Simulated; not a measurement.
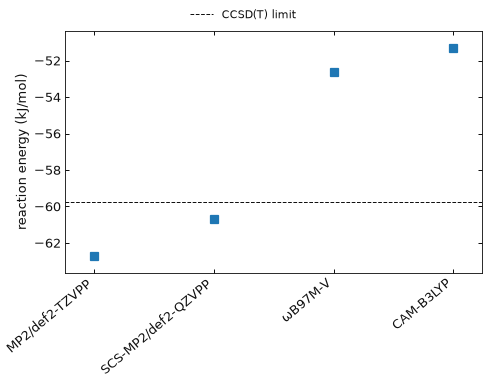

Electronic reaction energy of C₂H₉NOSi (CN(C)[SiH2]O) + InH₃S₂ ([SH][InH][SH]) → CH₅InS₂ ([CH3][In]([SH])[SH]) + CH₇NOSi (CN[SiH2]O) (SMILES in brackets) at several levels (functionals in def2-TZVPP unless a basis is named), isolated molecules at PBE0-D4 triple-zeta geometries, minima by their frequencies, no zero-point or thermal terms. The line is frozen-core CCSD(T) at the basis limit (MP2 extrapolated from triple and quadruple zeta, plus CCSD(T) less MP2 in a smaller set). No dispersion term is added to CAM-B3LYP. The distance of MP2/def2-TZVPP and SCS-MP2/def2-QZVPP to the limit includes basis error. Core potentials past Kr.

What do zero-point energy and temperature add?

Zero-point change 3.3 kJ/mol; at 298.15 K and 1 bar the CCSD(T) limit plus thermal terms gives an enthalpy of reaction of −53.6 and a free energy of −63.8 kJ/mol (harmonic PBE0-D4 modes, ideal gas).

Which level comes closest to the line (CCSD(T) limit), and which misses most?

Closest SCS-MP2/def2-QZVPP (−60.7 kJ/mol), against −59.8 kJ/mol; farthest CAM-B3LYP (−51.3 kJ/mol).

Known limits of this run: outer-core shells are correlated without core-valence functions, which makes the correlated values less sure; spin-orbit coupling is left out, and with In it can shift these values; one conformer of each flexible molecule.
